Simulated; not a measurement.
## Run report: WH8C20, nudged elastic band (part 1 of 3)

- system: WH8C20 (slab, 29 atoms in the cell)
- method: DFT PBE, scalar-relativistic, plane waves, PAW, PAW set soft_1, no spin polarisation

The input holds or restrains some coordinates. It belongs to a series of runs on one base structure; here: band between the two ends.

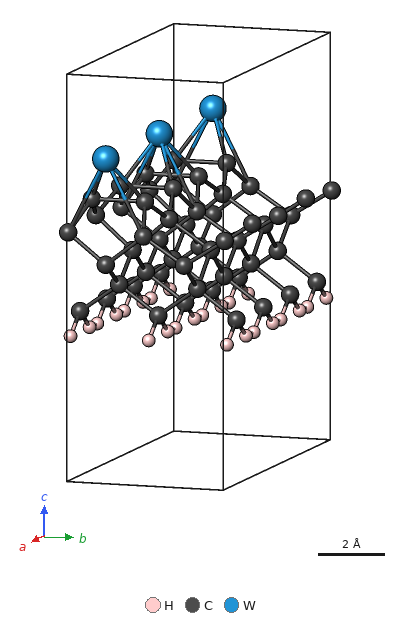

**Figure 1.** The structure as given in the input (ball-and-stick view of the 2 × 1 repeat of the cell, with the vacuum cut short, seen slightly off an axis). An atom can appear more than once, as a periodic image.

### Input
```yaml
crystal:
  lattice:
    - [5.048742, 0.0, 0.0]
    - [0.0, 5.048742, 0.0]
    - [0.0, 0.0, 17.1647]
  atoms:
    - { symbol: H, position: [0.4277868, 0.0, 0.0582591] }
    - { symbol: H, position: [0.0722132, 0.0, 0.0582591] }
    - { symbol: H, position: [0.9277868, 0.0, 0.0582591] }
    - { symbol: H, position: [0.5722132, 0.0, 0.0582591] }
    - { symbol: H, position: [0.4277868, 0.5, 0.0582591] }
    - { symbol: H, position: [0.0722132, 0.5, 0.0582591] }
    - { symbol: H, position: [0.9277868, 0.5, 0.0582591] }
    - { symbol: H, position: [0.5722132, 0.5, 0.0582591] }
    - { symbol: C, position: [0.25, 0.0, 0.0952362] }
    - { symbol: C, position: [0.75, 0.0, 0.0952362] }
    - { symbol: C, position: [0.25, 0.5, 0.0952362] }
    - { symbol: C, position: [0.75, 0.5, 0.0952362] }
    - { symbol: C, position: [0.25, 0.25, 0.1472324] }
    - { symbol: C, position: [0.75, 0.25, 0.1472324] }
    - { symbol: C, position: [0.25, 0.75, 0.1472324] }
    - { symbol: C, position: [0.75, 0.75, 0.1472324] }
    - { symbol: C, position: [-1.598e-05, 0.24999853, 0.19398847] }
    - { symbol: C, position: [0.50002828, 0.24999516, 0.1979569] }
    - { symbol: C, position: [1.002e-05, 0.74998969, 0.2003281] }
    - { symbol: C, position: [0.50000653, 0.74999959, 0.20593146] }
    - { symbol: C, position: [3.03e-06, 0.00976987, 0.24871351] }
    - { symbol: C, position: [0.49999634, 0.01530244, 0.25720266] }
    - { symbol: C, position: [4.14e-06, 0.49021516, 0.24871495] }
    - { symbol: C, position: [0.49999791, 0.48466857, 0.25720327] }
    - { symbol: C, position: [0.23650562, 0.08061619, 0.29967389] }
    - { symbol: C, position: [0.76347709, 0.08038842, 0.29968962] }
    - { symbol: C, position: [0.23650599, 0.41936018, 0.29967306] }
    - { symbol: C, position: [0.76348196, 0.4195924, 0.29968813] }
    - { symbol: W, position: [0.99983083, 0.24998005, 0.38480279] }
basis:
  ecutwfc: 420.0
kpoints:
  mp_grid: { grid: [3, 3, 1] }
hamiltonian:
  xc: pbe
  pseudopotentials: { kind: paw, paw: { folder: soft_1 } }
scf:
  occupations: { method: gaussian, width: 0.05 }
  lower_state_search: "off"
neb:
  images: 5
  f_tol: 0.03
  initial_path: linear
  max_iterations: 77
  optimiser: lbfgs
  spring: 10.0
  constraints: [{ sites: [0, 1, 2, 3, 4, 5, 6, 7, 8, 9, 10, 11, 12, 13, 14, 15] }]
  final_atoms:
    - { symbol: H, position: [0.4277868, 0.0, 0.0582591] }
    - { symbol: H, position: [0.0722132, 0.0, 0.0582591] }
    - { symbol: H, position: [0.9277868, 0.0, 0.0582591] }
    - { symbol: H, position: [0.5722132, 0.0, 0.0582591] }
    - { symbol: H, position: [0.4277868, 0.5, 0.0582591] }
    - { symbol: H, position: [0.0722132, 0.5, 0.0582591] }
    - { symbol: H, position: [0.9277868, 0.5, 0.0582591] }
    - { symbol: H, position: [0.5722132, 0.5, 0.0582591] }
    - { symbol: C, position: [0.25, 0.0, 0.0952362] }
    - { symbol: C, position: [0.75, 0.0, 0.0952362] }
    - { symbol: C, position: [0.25, 0.5, 0.0952362] }
    - { symbol: C, position: [0.75, 0.5, 0.0952362] }
    - { symbol: C, position: [0.25, 0.25, 0.1472324] }
    - { symbol: C, position: [0.75, 0.25, 0.1472324] }
    - { symbol: C, position: [0.25, 0.75, 0.1472324] }
    - { symbol: C, position: [0.75, 0.75, 0.1472324] }
    - { symbol: C, position: [2.832e-05, 0.24999516, 0.1979569] }
    - { symbol: C, position: [0.49998406, 0.24999853, 0.19398847] }
    - { symbol: C, position: [6.57e-06, 0.74999959, 0.20593146] }
    - { symbol: C, position: [0.50001006, 0.74998969, 0.2003281] }
    - { symbol: C, position: [-3.62e-06, 0.01530244, 0.25720266] }
    - { symbol: C, position: [0.50000307, 0.00976987, 0.24871351] }
    - { symbol: C, position: [-2.05e-06, 0.48466857, 0.25720327] }
    - { symbol: C, position: [0.50000418, 0.49021516, 0.24871495] }
    - { symbol: C, position: [0.26347713, 0.08038842, 0.29968962] }
    - { symbol: C, position: [0.73650566, 0.08061619, 0.29967389] }
    - { symbol: C, position: [0.263482, 0.4195924, 0.29968813] }
    - { symbol: C, position: [0.73650603, 0.41936018, 0.29967306] }
    - { symbol: W, position: [1.49983087, 0.24998005, 0.38480279] }
  order_check: true
```

Hardware: 2 threads of Arm Neoverse V1, 24 GiB of memory available, shared host.

Run as:
```bash
dft run input.yaml --threads 2 --pin off --max-ram 5120MiB --backend cpu --events-out ev --progress --plain --runs-dir out
```

### The program's output
```
Warning: neb: disabling space-group detection — the band's intermediate images generally break the endpoint symmetry, so no spatial operation reduces the k-mesh or symmetrises the density, except that a semilocal band can use its path's symmetry ahead of convergence; time reversal is kept, so that k and −k are solved as one point where they differ and the mesh holds both, and exact exchange and, on two spinor components, a DFT+U term hold to it where the run has them: on two components no moment then forms, and a state that bears one, which a typed moment (crystal.atoms[].spin; refused beside efield: under a hybrid functional) reaches, can lie lower, under hf by electronvolts; crystal.symmetry.detect: false (a key that needs symmetry detection or time reversal refuses this as the deck is read) with time_reversal: false beside it drops time reversal too
Engine: dft, aarch64-unknown-linux-gnu
Pseudopotentials: kind: paw
Pseudopotential: H, paw, valence charge 1, recommended cutoff 420 eV (normal), [file]
Pseudopotential: C, paw, valence charge 4, recommended cutoff 420 eV (normal), [file]
Pseudopotential: W, paw, valence charge 14, recommended cutoff 420 eV (normal), [file]
Functional definition: PBE
  parameter kappa = 0.804
  parameter beta = 0.06672455060314922
  exchange = pbe_x(kappa = kappa, mu = beta*pi^2/3)
  correlation = pbe_c(beta = beta)
parallel-image band execution: 2 concurrent image workers
NEB image 0
Crystal: 29 atoms, lattice volume = 437.525 Å³
Basis set: ecut = 420 eV, 8557 PW (Γ), exchange–correlation on 72×72×240 points (8 copies of the dense FFT grid, shifted against one another)
Bands: 80, of which v1, the nominal top of the filled ones, is band 51 counted from 1 (50 counted from 0)
Symmetry: 1 space group operations
k-points: 5 of 9 (time reversal used)
Non-local potential: H, projectors of the file, l = 0: 2, l = 1: 1
Non-local potential: C, projectors of the file, l = 0: 2, l = 1: 2, l = 2: 1
Non-local potential: W, projectors of the file, l = 0: 3, l = 1: 2, l = 2: 2, l = 3: 1
PAW form: soft (Blöchl's): semilocal exchange-correlation on the pseudo side does not see the compensation charge
PAW one-centre angular grid: H, 110 points (default); XC on 64 Gauss nodes
PAW one-centre angular grid: C, 110 points (default); XC on 64 Gauss nodes
PAW one-centre angular grid: W, 590 points (default); XC on 64 Gauss nodes
Initial density: superposition of atomic densities (neutral atoms: chi_scale 0, normalization atom)
Initial wavefunctions: pseudopotential atomic-orbital guess
Functional: x = pbe(κ = 0.804, μ = 0.2195149727645171), c = pbe(β = 0.06672455060314922)
SCF iter   1: F=—  HF=-15521.735536 eV  |F-HF|=—  |Δ(HF+E_count)|=         —  Δρ=9.46e-2  dr2=5.71e1  ethr=3.10e-3  ⟨swp⟩=9.0  Hψ=2434  notcnv=0  defer=37
preconditioner: auto → LDOS  [insulator: Δε(μ)=0.160 eV  Ē_g=15.705 eV  σ=0.050 eV  W_gap=0.98  n_scr=74 (ndim 8)  ℏωp=17.2 eV  f_vac=0.516  D(μ)=0.79/eV (n_scr^D=2)  ε∞_Penn≈2.2  β→1.0]
SCF iter   2: F=—  HF=-15513.621465 eV  |F-HF|=—  |Δ(HF+E_count)|=    8.11e0  Δρ=6.53e-2  dr2=4.49e1  ethr=3.10e-3  ⟨swp⟩=4.6  Hψ=1002  notcnv=0  defer=117
SCF iter   3: F=—  HF=-15507.414473 eV  |F-HF|=—  |Δ(HF+E_count)|=    6.21e0  Δρ=2.28e-2  dr2=3.82e0  ethr=3.10e-3  ⟨swp⟩=4.0  Hψ=900  notcnv=0  defer=106
SCF iter   4: F=—  HF=-15507.077324 eV  |F-HF|=—  |Δ(HF+E_count)|=   3.37e-1  Δρ=1.35e-2  dr2=1.22e0  ethr=3.10e-3  ⟨swp⟩=3.4  Hψ=737  notcnv=0  defer=121
SCF iter   5: F=—  HF=-15506.783545 eV  |F-HF|=—  |Δ(HF+E_count)|=   2.94e-1  Δρ=3.63e-3  dr2=1.45e-1  ethr=1.19e-3  ⟨swp⟩=3.4  Hψ=679  notcnv=0  defer=119
SCF iter   6: F=—  HF=-15506.771626 eV  |F-HF|=—  |Δ(HF+E_count)|=   1.19e-2  Δρ=1.57e-3  dr2=3.00e-2  ethr=1.42e-4  ⟨swp⟩=2.8  Hψ=547  notcnv=0  defer=120
SCF iter   7: F=—  HF=-15506.769845 eV  |F-HF|=—  |Δ(HF+E_count)|=   1.78e-3  Δρ=8.97e-4  dr2=7.33e-3  ethr=2.94e-5  ⟨swp⟩=3.4  Hψ=527  notcnv=0  defer=119
SCF iter   8: F=—  HF=-15506.769125 eV  |F-HF|=—  |Δ(HF+E_count)|=   7.20e-4  Δρ=2.26e-4  dr2=3.24e-4  ethr=7.19e-6  ⟨swp⟩=2.0  Hψ=481  notcnv=0  defer=119
SCF iter   9: F=—  HF=-15506.769171 eV  |F-HF|=—  |Δ(HF+E_count)|=   4.65e-5  Δρ=1.03e-4  dr2=7.55e-5  ethr=3.17e-7  ⟨swp⟩=2.8  Hψ=538  notcnv=0  defer=119
SCF iter  10: F=—  HF=-15506.769296 eV  |F-HF|=—  |Δ(HF+E_count)|=   1.25e-4  Δρ=4.47e-5  dr2=1.53e-5  ethr=7.40e-8  ⟨swp⟩=2.4  Hψ=593  notcnv=0  defer=119
SCF iter  11: F=—  HF=-15506.769316 eV  |F-HF|=—  |Δ(HF+E_count)|=   1.98e-5  Δρ=1.50e-5  dr2=2.18e-6  ethr=1.50e-8  ⟨swp⟩=2.4  Hψ=477  notcnv=0  defer=119
SCF iter  12: F=—  HF=-15506.769320 eV  |F-HF|=—  |Δ(HF+E_count)|=   3.40e-6  Δρ=7.52e-6  dr2=4.72e-7  ethr=2.14e-9  ⟨swp⟩=3.0  Hψ=519  notcnv=0  defer=119
SCF iter  13: F=-15506.769320 eV  HF=-15506.769320 eV  |F-HF|=3.50e-9  |Δ(HF+E_count)|=   6.61e-8  Δρ=2.15e-6  dr2=2.92e-8  ethr=9.80e-11  ⟨swp⟩=3.2  Hψ=1414  notcnv=0
SCF 1 converged in 13 iterations: F = -15506.769320 eV  dr2 = 2.92e-8
  greatest PAW one-centre occupation: 0.999 electrons in one spin orbital (limit 2), on the W atom at site 28 (counted from 0), in its partial waves of l = 0
NSCF: frozen V_eff on 5 k-points
NEB image 6
SCF iter   1: F=—  HF=-15521.735536 eV  |F-HF|=—  |Δ(HF+E_count)|=         —  Δρ=9.46e-2  dr2=5.71e1  ethr=3.10e-3  ⟨swp⟩=9.0  Hψ=2408  notcnv=0  defer=37
preconditioner: auto → LDOS  [insulator: Δε(μ)=0.160 eV  Ē_g=15.706 eV  σ=0.050 eV  W_gap=0.98  n_scr=74 (ndim 8)  ℏωp=17.2 eV  f_vac=0.516  D(μ)=0.79/eV (n_scr^D=2)  ε∞_Penn≈2.2  β→1.0]
SCF iter   2: F=—  HF=-15513.621168 eV  |F-HF|=—  |Δ(HF+E_count)|=    8.11e0  Δρ=6.53e-2  dr2=4.49e1  ethr=3.10e-3  ⟨swp⟩=4.6  Hψ=1002  notcnv=0  defer=117
SCF iter   3: F=—  HF=-15507.414674 eV  |F-HF|=—  |Δ(HF+E_count)|=    6.21e0  Δρ=2.28e-2  dr2=3.82e0  ethr=3.10e-3  ⟨swp⟩=4.0  Hψ=901  notcnv=0  defer=106
SCF iter   4: F=—  HF=-15507.077322 eV  |F-HF|=—  |Δ(HF+E_count)|=   3.37e-1  Δρ=1.35e-2  dr2=1.22e0  ethr=3.10e-3  ⟨swp⟩=3.4  Hψ=742  notcnv=0  defer=121
SCF iter   5: F=—  HF=-15506.783543 eV  |F-HF|=—  |Δ(HF+E_count)|=   2.94e-1  Δρ=3.63e-3  dr2=1.45e-1  ethr=1.19e-3  ⟨swp⟩=3.4  Hψ=679  notcnv=0  defer=119
SCF iter   6: F=—  HF=-15506.771634 eV  |F-HF|=—  |Δ(HF+E_count)|=   1.19e-2  Δρ=1.57e-3  dr2=3.00e-2  ethr=1.42e-4  ⟨swp⟩=2.8  Hψ=547  notcnv=0  defer=120
SCF iter   7: F=—  HF=-15506.769844 eV  |F-HF|=—  |Δ(HF+E_count)|=   1.79e-3  Δρ=8.97e-4  dr2=7.34e-3  ethr=2.94e-5  ⟨swp⟩=3.4  Hψ=527  notcnv=0  defer=119
SCF iter   8: F=—  HF=-15506.769119 eV  |F-HF|=—  |Δ(HF+E_count)|=   7.26e-4  Δρ=2.26e-4  dr2=3.24e-4  ethr=7.20e-6  ⟨swp⟩=2.0  Hψ=481  notcnv=0  defer=119
SCF iter   9: F=—  HF=-15506.769164 eV  |F-HF|=—  |Δ(HF+E_count)|=   4.58e-5  Δρ=1.03e-4  dr2=7.56e-5  ethr=3.17e-7  ⟨swp⟩=2.8  Hψ=538  notcnv=0  defer=119
SCF iter  10: F=—  HF=-15506.769296 eV  |F-HF|=—  |Δ(HF+E_count)|=   1.32e-4  Δρ=4.47e-5  dr2=1.53e-5  ethr=7.41e-8  ⟨swp⟩=2.4  Hψ=596  notcnv=0  defer=119
SCF iter  11: F=—  HF=-15506.769316 eV  |F-HF|=—  |Δ(HF+E_count)|=   1.98e-5  Δρ=1.50e-5  dr2=2.17e-6  ethr=1.50e-8  ⟨swp⟩=2.4  Hψ=477  notcnv=0  defer=119
SCF iter  12: F=—  HF=-15506.769320 eV  |F-HF|=—  |Δ(HF+E_count)|=   3.40e-6  Δρ=7.48e-6  dr2=4.68e-7  ethr=2.13e-9  ⟨swp⟩=3.0  Hψ=519  notcnv=0  defer=119
[...]
NSCF: frozen V_eff on 5 k-points
NEB end point (image 0): max|allowed force component| = 2.095e-2 eV/Å (the criterion of neb.relax_end_points is 1.000e-2)
NEB end point (image 6): max|allowed force component| = 2.095e-2 eV/Å (the criterion of neb.relax_end_points is 1.000e-2)
NEB image 1
preconditioner: auto → Resta (q_TF=auto, 2.140 Å⁻¹)  ε∞=2.2  [insulator: Δε(μ)=0.232 eV  Ē_g=15.697 eV  σ=0.050 eV  W_gap=1.00  n_scr=74 (ndim 8)  ℏωp=17.2 eV  f_vac=0.516  D(μ)=0.05/eV (n_scr^D=0)  ε∞_Penn≈2.2  vacuum switching on, ρ_ref=1.8e-2 e/Å³]
preconditioner: auto → LDOS  [insulator: Δε(μ)=0.227 eV  Ē_g=14.106 eV  σ=0.050 eV  W_gap=0.77  n_scr=74 (ndim 8)  ℏωp=17.2 eV  f_vac=0.532  D(μ)=8.84/eV (n_scr^D=58)  ε∞_Penn≈2.5  β→1.0]
NEB image 2
preconditioner: auto → Resta (q_TF=auto, 2.140 Å⁻¹)  ε∞=2.2  [insulator: Δε(μ)=0.446 eV  Ē_g=15.687 eV  σ=0.050 eV  W_gap=1.00  n_scr=74 (ndim 8)  ℏωp=17.2 eV  f_vac=0.515  D(μ)=0.00/eV (n_scr^D=0)  ε∞_Penn≈2.2  vacuum switching on, ρ_ref=1.8e-2 e/Å³]
preconditioner: auto → LDOS  [insulator: Δε(μ)=0.080 eV  Ē_g=14.153 eV  σ=0.050 eV  W_gap=0.73  n_scr=74 (ndim 8)  ℏωp=17.2 eV  f_vac=0.531  D(μ)=7.67/eV (n_scr^D=40)  ε∞_Penn≈2.5  β→1.0]
NEB image 3
preconditioner: auto → Resta (q_TF=auto, 2.140 Å⁻¹)  ε∞=2.2  [insulator: Δε(μ)=0.640 eV  Ē_g=15.676 eV  σ=0.050 eV  W_gap=1.00  n_scr=74 (ndim 8)  ℏωp=17.2 eV  f_vac=0.515  D(μ)=0.00/eV (n_scr^D=0)  ε∞_Penn≈2.2  vacuum switching on, ρ_ref=1.8e-2 e/Å³]
preconditioner: auto → LDOS  [metal: Δε(μ)=0.031 eV  Ē_g=14.167 eV  σ=0.050 eV  W_gap=0.33  n_scr=74 (ndim 8)  ℏωp=17.2 eV  f_vac=0.530  D(μ)=12.51/eV (n_scr^D=84)  β→1.0]
NEB image 4
preconditioner: auto → Resta (q_TF=auto, 2.140 Å⁻¹)  ε∞=2.2  [insulator: Δε(μ)=0.444 eV  Ē_g=15.690 eV  σ=0.050 eV  W_gap=1.00  n_scr=74 (ndim 8)  ℏωp=17.2 eV  f_vac=0.515  D(μ)=0.00/eV (n_scr^D=0)  ε∞_Penn≈2.2  vacuum switching on, ρ_ref=1.8e-2 e/Å³]
preconditioner: auto → LDOS  [insulator: Δε(μ)=0.079 eV  Ē_g=14.156 eV  σ=0.050 eV  W_gap=0.73  n_scr=74 (ndim 8)  ℏωp=17.2 eV  f_vac=0.531  D(μ)=7.78/eV (n_scr^D=40)  ε∞_Penn≈2.5  β→1.0]
NEB image 5
preconditioner: auto → Resta (q_TF=auto, 2.140 Å⁻¹)  ε∞=2.2  [insulator: Δε(μ)=0.229 eV  Ē_g=15.702 eV  σ=0.050 eV  W_gap=1.00  n_scr=74 (ndim 8)  ℏωp=17.2 eV  f_vac=0.516  D(μ)=0.05/eV (n_scr^D=0)  ε∞_Penn≈2.2  vacuum switching on, ρ_ref=1.8e-2 e/Å³]
preconditioner: auto → LDOS  [insulator: Δε(μ)=0.227 eV  Ē_g=14.107 eV  σ=0.050 eV  W_gap=0.78  n_scr=74 (ndim 8)  ℏωp=17.2 eV  f_vac=0.532  D(μ)=8.96/eV (n_scr^D=66)  ε∞_Penn≈2.5  β→1.0]
NEB iter   1: max|band force component| = 1.883e1 eV/Å  barrier→ = 5.6788 eV  barrier← = 5.6788 eV  Δτ_max = 0.2000 Å  (94 SCF iters)
NEB image 1
Initial density: handed on by an earlier stage of this run
Initial wavefunctions: those handed on with the density
preconditioner: auto → Resta (q_TF=auto, 2.140 Å⁻¹)  ε∞=2.5  [insulator: Δε(μ)=0.414 eV  Ē_g=13.978 eV  σ=0.050 eV  W_gap=1.00  n_scr=74 (ndim 8)  ℏωp=17.2 eV  f_vac=0.540  D(μ)=0.00/eV (n_scr^D=0)  ε∞_Penn≈2.5  vacuum switching on, ρ_ref=1.4e-2 e/Å³]
NEB image 2
preconditioner: auto → Resta (q_TF=auto, 2.140 Å⁻¹)  ε∞=2.5  [insulator: Δε(μ)=0.269 eV  Ē_g=13.875 eV  σ=0.050 eV  W_gap=1.00  n_scr=74 (ndim 8)  ℏωp=17.2 eV  f_vac=0.533  D(μ)=0.01/eV (n_scr^D=0)  ε∞_Penn≈2.5  vacuum switching on, ρ_ref=1.4e-2 e/Å³]
NEB image 3
preconditioner: auto → LDOS  [insulator: Δε(μ)=0.070 eV  Ē_g=13.750 eV  σ=0.050 eV  W_gap=0.57  n_scr=74 (ndim 8)  ℏωp=17.2 eV  f_vac=0.531  D(μ)=10.81/eV (n_scr^D=74)  ε∞_Penn≈2.6  β→1.0]
NEB image 4
preconditioner: auto → Resta (q_TF=auto, 2.140 Å⁻¹)  ε∞=2.5  [insulator: Δε(μ)=0.268 eV  Ē_g=13.874 eV  σ=0.050 eV  W_gap=1.00  n_scr=74 (ndim 8)  ℏωp=17.2 eV  f_vac=0.533  D(μ)=0.01/eV (n_scr^D=0)  ε∞_Penn≈2.5  vacuum switching on, ρ_ref=1.4e-2 e/Å³]
NEB image 5
preconditioner: auto → Resta (q_TF=auto, 2.140 Å⁻¹)  ε∞=2.5  [insulator: Δε(μ)=0.415 eV  Ē_g=13.978 eV  σ=0.050 eV  W_gap=1.00  n_scr=74 (ndim 8)  ℏωp=17.2 eV  f_vac=0.540  D(μ)=0.00/eV (n_scr^D=0)  ε∞_Penn≈2.5  vacuum switching on, ρ_ref=1.4e-2 e/Å³]
NEB iter   2: max|band force component| = 1.992e0 eV/Å  barrier→ = 3.1023 eV  barrier← = 3.1023 eV  Δτ_max = 0.0239 Å  (53 SCF iters)
[... from here on the SCF iterations and repeated set-up lines of each step are left out, up to the last step ...]
NEB image 1
NEB image 2
NEB image 3
NEB image 4
NEB image 5
NEB iter   3: max|band force component| = 1.626e0 eV/Å  barrier→ = 2.9502 eV  barrier← = 2.9502 eV  Δτ_max = 0.0783 Å  (48 SCF iters)
NEB image 1
NEB image 2
NEB image 3
NEB image 4
NEB image 5
NEB iter   4: max|band force component| = 8.460e-1 eV/Å  barrier→ = 2.7450 eV  barrier← = 2.7450 eV  Δτ_max = 0.0245 Å  (51 SCF iters)
NEB image 1
NEB image 2
NEB image 3
NEB image 4
NEB image 5
NEB iter   5: max|band force component| = 8.630e-1 eV/Å  barrier→ = 2.6915 eV  barrier← = 2.6915 eV  Δτ_max = 0.0123 Å  (45 SCF iters)
NEB image 1
```

The PBE path search behind this (29 atoms in its input) took 19 min of wall time on 2 threads of Arm Neoverse V1. The machine was shared with other jobs. The program was a development build.
